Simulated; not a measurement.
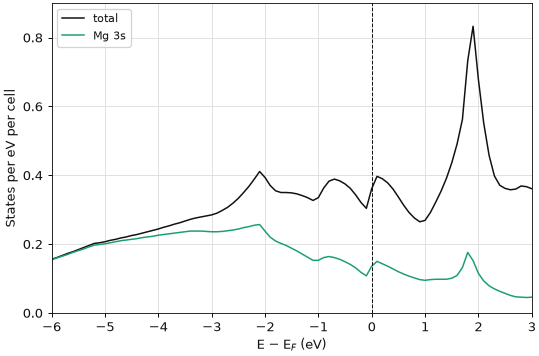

Density of states. Energies are counted from the Fermi level. The partial curves are projected on Löwdin-orthogonalised atomic shells; they sum to less than the total at higher energies, where shells without a projector contribute.

The material is Mg, space group Fm-3m (No. 225), 1 atom in the cell, fcc type; a = 3.20 Å, b = 3.20 Å, c = 3.20 Å, α = 60.00°, β = 60.00°, γ = 60.00°.

Method: DFT HSE06, scalar-relativistic, plane waves, PAW, no spin polarisation, 8×8×8 k mesh, 420 eV cutoff, Gaussian smearing of 0.05 eV.

### Metal or insulator, and how many states lie at the Fermi level?

It is a metal. The density of states at the Fermi level is about 0.35 per eV and cell (mean within 0.25 eV).

Time and hardware: the HSE06 single point behind this needed 22 s of wall time on 4 threads (processor not recorded). The program was a development build.
